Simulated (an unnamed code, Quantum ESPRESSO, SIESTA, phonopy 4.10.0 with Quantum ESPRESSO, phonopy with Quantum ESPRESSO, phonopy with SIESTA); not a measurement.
# Ba3Zn (Fm-3m): modes at Γ in several programs

Wanted: relaxed cell and Γ modes of Ba3Zn (Fm-3m), from more than one program.

Method: DFT PBE, plane waves, GBRV ultrasoft pseudopotentials (first level), in Quantum ESPRESSO 7.5.

The structure was built from a prototype and need not be the compound's stable phase.

### Step 1. Starting point

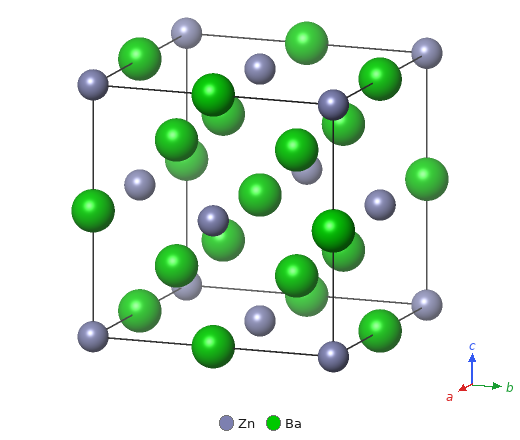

The cell as given, slightly off an axis (zinc blue, barium green). This picture shows the conventional cell, with its axes. Some periodic images of atoms are drawn too.

### Step 2. A probe with smearing

A cheap run with smearing and empty bands tells whether the crystal has a gap, which sets the smearing width and the k meshes later on.

This step: DFT PBE, scalar-relativistic, plane waves, PAW; PAW set soft_1 (unnamed code).

File input.yaml:

```yaml
crystal:
  lattice:
    - [-4.60918141, 0.0, 4.60918141]
    - [0.0, 4.60918141, 4.60918141]
    - [-4.60918141, 4.60918141, 0.0]
  atoms:
    - { symbol: Zn, position: [0.0, 0.0, 0.0] }
    - { symbol: Ba, position: [0.5, 0.5, 0.5] }
    - { symbol: Ba, position: [0.75, 0.75, 0.75] }
    - { symbol: Ba, position: [0.25, 0.25, 0.25] }
kpoints:
  mp_grid: { grid: [4, 4, 4] }
hamiltonian:
  xc: pbe
  pseudopotentials: { kind: paw, paw: { folder: soft_1 } }
scf:
  occupations: { method: gaussian, width: 0.1 }
output:
  forces: true
  stress: true
  eigenvalues: true
```

Run with:

```console
dft run input.yaml --threads 4 --pin off --max-ram 9216MiB --backend cpu --events-out ev --progress --plain --runs-dir out
```

Numbers of over 12 decimals in the logs are rounded to 6 here.

The program printed:

```text
Engine: dft, aarch64-unknown-linux-gnu
Pseudopotentials: kind: paw
Pseudopotential: Zn, paw, valence charge 12, recommended cutoff 420 eV (normal), soft_1/Zn.paw
Pseudopotential: Ba, paw, valence charge 10, recommended cutoff 420 eV (normal), soft_1/Ba.paw
Functional definition: PBE
  parameter kappa = 0.804
  parameter beta = 0.066725
  exchange = pbe_x(kappa = kappa, mu = beta*pi^2/3)
  correlation = pbe_c(beta = beta)
Crystal: 4 atoms, lattice volume = 195.840 Å³
Basis set: ecut = 420 eV, 3839 PW (Γ), exchange–correlation on 90×90×90 points (8 copies of the dense FFT grid, shifted against one another)
Bands: 26, of which v1, the nominal top of the filled ones, is band 21 counted from 1 (20 counted from 0)
Symmetry: 48 space group operations
Space group: Fm-3m (ITA 225), of the structure as read, at distance tolerance 5.8e-5 Å
k-points: 8 of 64
[...]
Σ components = -21167.519237   (vs F -21167.519237, Δ=0.00e0)
--- Forces (eV/Å), atoms counted from 1 ---
  atom   1  Zn    -0.00000000    -0.00000000     0.00000000
  atom   2  Ba    -0.00000000    -0.00000000    -0.00000000
  atom   3  Ba    -0.00000000    -0.00000000     0.00000000
  atom   4  Ba    -0.00000000    -0.00000000     0.00000000
  max |Σ_I F_I| component: 2.31e-17 eV/Å
--- Stress (GPa, compression-positive) ---
       -0.943515       0.000000      -0.000000
        0.000000      -0.943515       0.000000
       -0.000000       0.000000      -0.943515
  P = ⅓ Tr σ = -0.9435 GPa (-9.435 kbar)
--- Band table (eV; the first three rows and the last of 8) ---
  k-point 0: bands = [... 17 lower, 2.4425, 6.1329, 6.1329, 6.3704, 6.3704, 6.3704, 6.8060, 7.5859, ... 1 higher]
  k-point 1: bands = [... 17 lower, 2.7738, 5.4443, 6.0321, 6.0321, 6.9162, 6.9162, 7.0852, 7.4865, ... 1 higher]
  k-point 2: bands = [... 17 lower, 3.1704, 5.0219, 6.1177, 6.1177, 6.9125, 7.1475, 7.1475, 7.6915, ... 1 higher]
  k-point 7: bands = [... 17 lower, 3.2187, 5.5912, 5.5912, 6.1990, 6.6131, 7.2534, 7.2534, 7.3984, ... 1 higher]
[key lines of the parts left out:]
SCF converged after 10 iterations
Free energy (F): -21167.519237 eV
Fermi energy:    6.517065 eV
```

It took 0.95 s on 4 threads of Arm Neoverse V2, shared host; peak memory 0.5 GiB; 3.2 s of CPU time.

Worked out from the results:

| Item | Value |
| --- | --- |
| pressure | -0.9435 GPa |
| volume per atom | 48.96 Å³ |
| gap on the k-mesh | 0 eV |

No gap opens on this mesh, so smearing is kept; the start stands at -0.94 GPa.

### Step 3. The level's own cell, Quantum ESPRESSO PBE

A level has its own equilibrium cell, which is sought here; levels that aren't relaxed below take the first one's cell. Plane waves with GBRV ultrasoft potentials: the basis doesn't move with the atoms and converges with the cutoff.

This step: DFT PBE, plane waves, GBRV ultrasoft pseudopotentials (Quantum ESPRESSO 7.5).

File relax.py:

```python
import os
import numpy as np
from ase.io import read, write
from ase.calculators.espresso import Espresso, EspressoProfile
from ase.constraints import FixSymmetry
from ase.optimize import BFGS
from ase.filters import FrechetCellFilter

def calculator(label):
    return Espresso(profile=EspressoProfile(command='mpirun -n 4 pw.x -nk 4', pseudo_dir=os.path.abspath('pseudo')), directory=label,
                    pseudopotentials={'Zn': 'Zn.upf', 'Ba': 'Ba.upf'}, kpts=(8, 8, 8),
                    input_data=dict(ecutwfc=61.0, ecutrho=366.0, occupations='smearing', smearing='fd', degauss=0.00735, conv_thr=1e-10,
                                    mixing_beta=0.7, electron_maxstep=200, tprnfor=True, tstress=True, disk_io='none'))

atoms = read('POSCAR')
atoms.set_constraint(FixSymmetry(atoms, symprec=1e-3))
atoms.calc = calculator('relax')
opt = BFGS(FrechetCellFilter(atoms), trajectory='relax.traj')
if not opt.run(fmax=0.002, steps=80):
    raise RuntimeError('relaxation not converged')
print('cell', atoms.cell.cellpar().round(4), 'volume per atom', round(atoms.get_volume() / len(atoms), 4))
```

File POSCAR:

```
Zn Ba
 1.0000000000000000
    -4.6091814099999997    0.0000000000000000    4.6091814099999997
     0.0000000000000000    4.6091814099999997    4.6091814099999997
    -4.6091814099999997    4.6091814099999997    0.0000000000000000
 Zn  Ba 
   1   3
Direct
 -0.0000000000000000  0.0000000000000000 -0.0000000000000000
  0.5000000000000000  0.5000000000000000  0.5000000000000000
  0.7500000000000000  0.7500000000000000  0.7500000000000000
  0.2500000000000000  0.2500000000000000  0.2500000000000000
```

Run with:

```console
python relax.py
```

The program printed:

```text
[clock times left out]
Step          Energy          fmax
BFGS:    0    -9147.847250        0.241757
BFGS:    1    -9147.849678        0.236469
BFGS:    2    -9147.902409        0.002037
BFGS:    3    -9147.902385        0.002234
BFGS:    4    -9147.902399        0.000000
cell [ 6.2651  6.2651  6.2651 60.     60.     60.    ] volume per atom 43.4718
```

Relaxation path:

```
step  energy less that of the first step (eV)  volume (Å³)
   1                                   0.0000       195.84
   2                                  -0.0024       195.33
   3                                  -0.0552       173.97
   4                                  -0.0551       173.80
   5                                  -0.0551       173.89
```

```
conventional cell, symmetrised  before  after   change
                         a (Å)   9.218  8.860   -3.9 %
                         b (Å)   9.218  8.860   -3.9 %
                         c (Å)   9.218  8.860   -3.9 %
              volume (Å³/atom)   48.96  43.47  -11.2 %
```

The relaxed structure:

```xyz
4
Lattice="-4.4301 0.0000 4.4301 0.0000 4.4301 4.4301 -4.4301 4.4301 0.0000" Properties=species:S:1:pos:R:3 pbc="T T T"
Zn    0.0000    0.0000    0.0000
Ba   -4.4301    4.4301    4.4301
Ba   -6.6451    6.6451    6.6451
Ba   -2.2150    2.2150    2.2150
```

Worked out from the results:

| Property | Result |
| --- | --- |
| volume per atom | 43.47 Å³ |

The cutoff is raised for this step, since the stress converges more slowly than the forces and a low one would shrink the cell.

### Step 4. Displaced cells, Quantum ESPRESSO PBE (own cell)

At the zone centre all cells move alike, so single atoms of the unit cell are moved, by 0.02 Å along the few directions that symmetry leaves unlike.

File forces.py:

```python
import os
import numpy as np
from ase.io import read, write
from ase.calculators.espresso import Espresso, EspressoProfile
from glob import glob

def calculator(label):
    return Espresso(profile=EspressoProfile(command='mpirun -n 4 pw.x -nk 4', pseudo_dir=os.path.abspath('pseudo')), directory=label,
                    pseudopotentials={'Zn': 'Zn.upf', 'Ba': 'Ba.upf'}, kpts=(8, 8, 8),
                    input_data=dict(ecutwfc=45.0, ecutrho=270.0, occupations='smearing', smearing='fd', degauss=0.00735, conv_thr=1e-10,
                                    mixing_beta=0.7, electron_maxstep=200, tprnfor=True, tstress=False, disk_io='none'))

forces = []
for name in sorted(glob('POSCAR-*')):
    atoms = read(name, format='vasp')
    atoms.calc = calculator(name.replace('POSCAR', 'disp'))
    forces.append(atoms.get_forces())
    print(name, 'energy', round(atoms.get_potential_energy(), 6), 'eV  largest force', round(float(abs(forces[-1]).max()), 5), 'eV/A', flush=True)
np.save('forces.npy', np.array(forces))
```

File POSCAR:

```
Zn Ba
 1.0000000000000000
    -4.4300888000000018    0.0000000000000000    4.4300888000000027
     0.0000000000000000    4.4300888000000018    4.4300888000000027
    -4.4300888000000018    4.4300888000000018    0.0000000000000000
 Zn  Ba 
   1   3
Direct
  0.0000000000000000  0.0000000000000000 -0.0000000000000000
  0.5000000000000000  0.5000000000000000  0.5000000000000000
  0.7500000000000000  0.7500000000000000  0.7500000000000000
  0.2500000000000000  0.2500000000000000  0.2500000000000000
```

File displace.py:

```python
import phonopy
from phonopy.interface.calculator import read_crystal_structure, write_supercells_with_displacements

cell, info = read_crystal_structure('POSCAR', interface_mode='vasp')
ph = phonopy.Phonopy(cell, supercell_matrix=[1, 1, 1], primitive_matrix='P')
ph.generate_displacements(distance=0.02)
write_supercells_with_displacements('vasp', ph.supercell, ph.supercells_with_displacements)
ph.save('phonopy_disp.yaml')
print(len(ph.supercells_with_displacements), 'displaced supercells of', len(ph.supercell), 'atoms')
```

Run with:

```console
python displace.py
python forces.py
```

The program printed:

```text
POSCAR-001 energy -9147.874005 eV  largest force 0.00392 eV/A
POSCAR-002 energy -9147.873792 eV  largest force 0.01777 eV/A
POSCAR-003 energy -9147.873714 eV  largest force 0.02327 eV/A
```

The largest force components lie between 0.0039 and 0.023 eV/Å; forces this small want a tight SCF. The forces are taken at 45 Ry, well under the cutoff of the relaxation, so they carry a larger basis error.

### Step 5. Force constants by phonopy, Quantum ESPRESSO PBE (own cell)

Forces over shifts give the constants, symmetry fills in the rest, and the drift of the forces is removed so that the acoustic modes vanish at Γ.

File phonons.py:

```python
import numpy as np
import phonopy

ph = phonopy.load('phonopy_disp.yaml', produce_fc=False, is_nac=False)
f = np.load('forces.npy')
ph.forces = f - f.mean(axis=1, keepdims=True)
ph.produce_force_constants()
ph.symmetrize_force_constants()
ph.run_qpoints([[0, 0, 0]])
print('THz', np.round(ph.qpoints.frequencies[0], 3))
ph.set_irreps([0, 0, 0], degeneracy_tolerance=0.05)
ph.show_irreps()
```

Run with:

```console
python phonons.py
```

The program printed:

```text
THz [0.    0.    0.    0.664 0.664 0.664 2.019 2.019 2.019 2.071 2.071 2.071]

-------------------------------
  Irreducible representations
-------------------------------
q-point: [0. 0. 0.]
Point group: m-3m
Point group at q-point: m-3m

Original rotation matrices:

     1         2         3         4         5         6
 --------  --------  --------  --------  --------  --------
  1  0  0  -1  0  0   1  1  1  -1 -1 -1   0  1  0   0 -1  0
  0  1  0   0 -1  0   0  0 -1   0  0  1   1  0  0  -1  0  0
  0  0  1   0  0 -1  -1  0  0   1  0  0  -1 -1 -1   1  1  1

     7         8         9        10        11        12
 --------  --------  --------  --------  --------  --------
  0  0 -1   0  0  1   0  0  1   0  0 -1  -1  0  0   1  0  0
  1  1  1  -1 -1 -1  -1 -1 -1   1  1  1   0 -1  0   0  1  0
  0 -1  0   0  1  0   1  0  0  -1  0  0   1  1  1  -1 -1 -1

    13        14        15        16        17        18
 --------  --------  --------  --------  --------  --------
 -1 -1 -1   1  1  1   0 -1  0   0  1  0   0  0  1   0  0 -1
  0  0  1   0  0 -1  -1  0  0   1  0  0   0  1  0   0 -1  0
  0  1  0   0 -1  0   0  0 -1   0  0  1  -1 -1 -1   1  1  1

    19        20        21        22        23        24
 --------  --------  --------  --------  --------  --------
 -1  0  0   1  0  0  -1 -1 -1   1  1  1   0 -1  0   0  1  0
  0  0 -1   0  0  1   1  0  0  -1  0  0   1  1  1  -1 -1 -1
  0 -1  0   0  1  0   0  0  1   0  0 -1  -1  0  0   1  0  0

    25        26        27        28        29        30
 --------  --------  --------  --------  --------  --------
  1  0  0  -1  0  0   1  1  1  -1 -1 -1   0  1  0   0 -1  0
 -1 -1 -1   1  1  1   0 -1  0   0  1  0   0  0  1   0  0 -1
  0  1  0   0 -1  0   0  0 -1   0  0  1   1  0  0  -1  0  0

    31        32        33        34        35        36
 --------  --------  --------  --------  --------  --------
  0  0 -1   0  0  1  -1 -1 -1   1  1  1   0 -1  0   0  1  0
[...]
37        38        39        40        41        42
 --------  --------  --------  --------  --------  --------
[...]
43        44        45        46        47        48
 --------  --------  --------  --------  --------  --------
[...]
Transformation matrix:

-0.500  0.000 -0.500
 0.000  0.500  0.500
 0.500  0.500  0.000

Rotation matrices after transformation matrix:

     E         i        C4        S4       C4^2       sgh
 --------  --------  --------  --------  --------  --------
[...]
C4        S4       C4^2       sgh       C2        sgd
 --------  --------  --------  --------  --------  --------
[...]
C4^2       sgh       C2        sgd       C3        S6
 --------  --------  --------  --------  --------  --------
[...]
C2        sgd       C3        S6        C4        S4
 --------  --------  --------  --------  --------  --------
[...]
C3        S6        C2        sgd       C3        S6
 --------  --------  --------  --------  --------  --------
[...]
C4        S4        C3        S6        C4        S4
 --------  --------  --------  --------  --------  --------
[...]
0  1  0   0 -1  0   0  0  1   0  0 -1   0  0  1   0  0 -1
  1  0  0  -1  0  0   1  0  0  -1  0  0   0 -1  0   0  1  0

    C3        S6        C2        sgd       C3        S6
 --------  --------  --------  --------  --------  --------
  0 -1  0   0  1  0  -1  0  0   1  0  0   0 -1  0   0  1  0
  0  0  1   0  0 -1   0  0  1   0  0 -1   0  0 -1   0  0  1
 -1  0  0   1  0  0   0  1  0   0 -1  0   1  0  0  -1  0  0

    C2        sgd       C3        S6        C4        S4
 --------  --------  --------  --------  --------  --------
 -1  0  0   1  0  0   0  1  0   0 -1  0   1  0  0  -1  0  0
  0  0 -1   0  0  1   0  0 -1   0  0  1   0  0 -1   0  0  1
  0 -1  0   0  1  0  -1  0  0   1  0  0   0  1  0   0 -1  0

Character table:

  1 (  -0.000): T1u
    ( 3,   0.0) ( 3, 180.0) ( 1,   0.0) ( 1, 180.0) ( 1, 180.0) ( 1,   0.0)
    ( 1,   0.0) ( 1, 180.0) ( 1, 180.0) ( 1,   0.0) ( 1, 180.0) ( 1,   0.0)
    ( 1, 180.0) ( 1,   0.0) ( 1, 180.0) ( 1,   0.0) ( 0,   0.0) ( 0,   0.0)
    ( 1, 180.0) ( 1,   0.0) ( 0,   0.0) ( 0,   0.0) ( 1,   0.0) ( 1, 180.0)
    ( 0,   0.0) ( 0,   0.0) ( 1, 180.0) ( 1,   0.0) ( 0,   0.0) ( 0,   0.0)
    ( 1,   0.0) ( 1, 180.0) ( 0,   0.0) ( 0,   0.0) ( 1,   0.0) ( 1, 180.0)
    ( 0,   0.0) ( 0,   0.0) ( 1, 180.0) ( 1,   0.0) ( 0,   0.0) ( 0,   0.0)
    ( 1, 180.0) ( 1,   0.0) ( 0,   0.0) ( 0,   0.0) ( 1,   0.0) ( 1, 180.0)

  4 (   0.664): T1u
    ( 3,   0.0) ( 3, 180.0) ( 1,   0.0) ( 1, 180.0) ( 1, 180.0) ( 1,   0.0)
    ( 1,   0.0) ( 1, 180.0) ( 1, 180.0) ( 1,   0.0) ( 1, 180.0) ( 1,   0.0)
    ( 1, 180.0) ( 1,   0.0) ( 1, 180.0) ( 1,   0.0) ( 0,   0.0) ( 0,   0.0)
    ( 1, 180.0) ( 1,   0.0) ( 0,   0.0) ( 0,   0.0) ( 1,   0.0) ( 1, 180.0)
    ( 0,   0.0) ( 0,   0.0) ( 1, 180.0) ( 1,   0.0) ( 0,   0.0) ( 0,   0.0)
    ( 1,   0.0) ( 1, 180.0) ( 0,   0.0) ( 0,   0.0) ( 1,   0.0) ( 1, 180.0)
    ( 0,   0.0) ( 0,   0.0) ( 1, 180.0) ( 1,   0.0) ( 0,   0.0) ( 0,   0.0)
    ( 1, 180.0) ( 1,   0.0) ( 0,   0.0) ( 0,   0.0) ( 1,   0.0) ( 1, 180.0)

  7 (   2.019): T2g
[...]
10 (   2.071): T1u
    ( 3,   0.0) ( 3, 180.0) ( 1,   0.0) ( 1, 180.0) ( 1, 180.0) ( 1,   0.0)
    ( 1,   0.0) ( 1, 180.0) ( 1, 180.0) ( 1,   0.0) ( 1, 180.0) ( 1,   0.0)
    ( 1, 180.0) ( 1,   0.0) ( 1, 180.0) ( 1,   0.0) ( 0,   0.0) ( 0,   0.0)
    ( 1, 180.0) ( 1,   0.0) ( 0,   0.0) ( 0,   0.0) ( 1,   0.0) ( 1, 180.0)
    ( 0,   0.0) ( 0,   0.0) ( 1, 180.0) ( 1,   0.0) ( 0,   0.0) ( 0,   0.0)
    ( 1,   0.0) ( 1, 180.0) ( 0,   0.0) ( 0,   0.0) ( 1,   0.0) ( 1, 180.0)
    ( 0,   0.0) ( 0,   0.0) ( 1, 180.0) ( 1,   0.0) ( 0,   0.0) ( 0,   0.0)
    ( 1, 180.0) ( 1,   0.0) ( 0,   0.0) ( 0,   0.0) ( 1,   0.0) ( 1, 180.0)
```

Numbers from this step:

* highest optical zone-centre mode (no LO-TO term): 69.07 cm⁻¹
* lowest optical zone-centre mode: 22.14 cm⁻¹

No LO-TO term; unit eigenvectors of the mass-weighted matrix. The modes at Γ (shares of kinetic energy by element, %):

```
mode  frequency (cm⁻¹)  symmetry  Zn %  Ba %
   1               0.0       T1u    14    86
   2               0.0       T1u    14    86
   3               0.0       T1u    14    86
   4              22.1       T1u    78    22
   5              22.1       T1u    78    22
   6              22.1       T1u    78    22
   7              67.4       T2g     0   100
   8              67.4       T2g     0   100
   9              67.4       T2g     0   100
  10              69.1       T1u     9    91
  11              69.1       T1u     9    91
  12              69.1       T1u     9    91
```

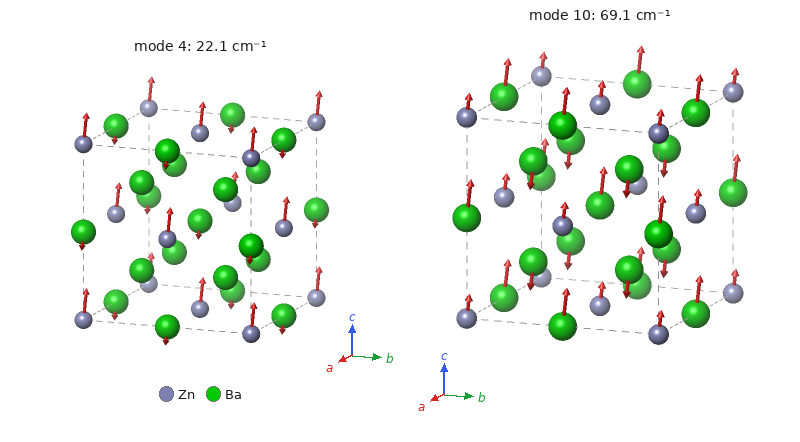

Displacement patterns of modes 4 and 10 at Γ; arrows are exaggerated. Some periodic images of atoms are drawn too.

The lowest optical mode at Γ lies at 22 cm⁻¹.

### Step 6. The level's own cell, SIESTA PBE DZP

A level has its own equilibrium cell, which is sought here; levels that aren't relaxed below take the first one's cell. Strictly confined atomic orbitals (DZP) keep the basis small; forces then carry an error of the basis and a ripple from the real-space grid.

This step: DFT PBE, numerical atomic orbitals (DZP), PseudoDojo norm-conserving pseudopotentials converted to PSML (SIESTA 5.4.2).

File relax.py:

```python
import os
import numpy as np
from ase.io import read, write
from ase.units import Rydberg
from ase.calculators.siesta import Siesta
from ase.calculators.siesta.parameters import Species
from ase.constraints import FixSymmetry
from ase.optimize import BFGS
from ase.filters import FrechetCellFilter

def calculator(label):
    return Siesta(label='siesta', directory=label, command='mpirun -n 4 siesta < PREFIX.fdf > PREFIX.out', xc='PBE', basis_set='DZP',
                  energy_shift=0.002 * Rydberg, mesh_cutoff=800 * Rydberg, spin='non-polarized', pseudo_path=os.path.abspath('pseudo'), symlink_pseudos=True,
                  species=[Species(symbol=e, basis_set='DZP', pseudopotential=e + '.psml') for e in ['Zn', 'Ba']],
                  fdf_arguments={'kgrid.MonkhorstPack': ['8 0 0 0.0', '0 8 0 0.0', '0 0 8 0.0'], 'SCF.DM.Tolerance': 1e-6, 'MaxSCFIterations': 200, 'SCF.MustConverge': True,
                                 'ElectronicTemperature': '0.1 eV', 'SCF.Mixer.Weight': 0.2, 'SCF.Mixer.History': 8, 'Diag.ParallelOverK': True,
                                 'Grid.CellSampling': ['0.5 0.5 0.0', '0.5 0.0 0.5', '0.0 0.5 0.5']})

atoms = read('POSCAR')
atoms.set_constraint(FixSymmetry(atoms, symprec=1e-3))
atoms.calc = calculator('relax')
opt = BFGS(FrechetCellFilter(atoms), trajectory='relax.traj')
if not opt.run(fmax=0.002, steps=80):
    raise RuntimeError('relaxation not converged')
print('cell', atoms.cell.cellpar().round(4), 'volume per atom', round(atoms.get_volume() / len(atoms), 4))
```

POSCAR is that of step 4.

Run with:

```console
python relax.py
```

The program printed:

```text
[clock times left out]
Step          Energy          fmax
BFGS:    0    -7972.489769        2.549986
BFGS:    1    -7972.761117        2.425202
BFGS:    2    -7974.019604        1.769797
BFGS:    3    -7974.889368        1.136280
BFGS:    4    -7975.362199        0.439344
BFGS:    5    -7975.452452        0.056746
BFGS:    6    -7975.454238        0.009874
BFGS:    7    -7975.454285        0.000209
cell [ 7.6238  7.6238  7.6238 60.     60.     60.    ] volume per atom 78.3332
```

Relaxation path:

```
step  energy less that of the first step (eV)  volume (Å³)
   1                                   0.0000       173.89
   2                                  -0.2713       178.70
   3                                  -1.5298       207.62
   4                                  -2.3996       241.22
   5                                  -2.8724       280.26
   6                                  -2.9627       308.06
   7                                  -2.9645       312.41
   8                                  -2.9645       313.33
```

```
     cell as run  before  after   change
           a (Å)   6.265  7.624  +21.7 %
           b (Å)   6.265  7.624  +21.7 %
           c (Å)   6.265  7.624  +21.7 %
volume (Å³/atom)   43.47  78.33  +80.2 %
```

The relaxed structure:

```
CELL_PARAMETERS angstrom
-5.39087 0.00000 5.39087
0.00000 5.39087 5.39087
-5.39087 5.39087 0.00000
ATOMIC_POSITIONS crystal
Zn 0.00000 0.00000 0.00000
Ba 0.50000 0.50000 0.50000
Ba 0.75000 0.75000 0.75000
Ba 0.25000 0.25000 0.25000
```

Numbers from this step:

| Item | Value |
| --- | --- |
| volume per atom | 78.33 Å³ |

Its volume is 80.2 % above that of the first level, more than one functional should allow: the basis or the potentials of one of the two are at fault. A change of this size points to a fault of basis or potential, or to a structure that doesn't hold at this level, so this level is not taken further.

(Part 1 of 2 ends here.)

[Host names and launcher messages were left out of these logs when they were recorded.]

[Logs are printed without paths, hosts, clocks, repeated set-up lines and the standing remarks that a program may print on its own settings, such as how far it seeks lower states.]

[Hosts, paths, dates, database ids (printed as entryN), source tags and the programs' standing remarks are cut or masked in the printed files.]
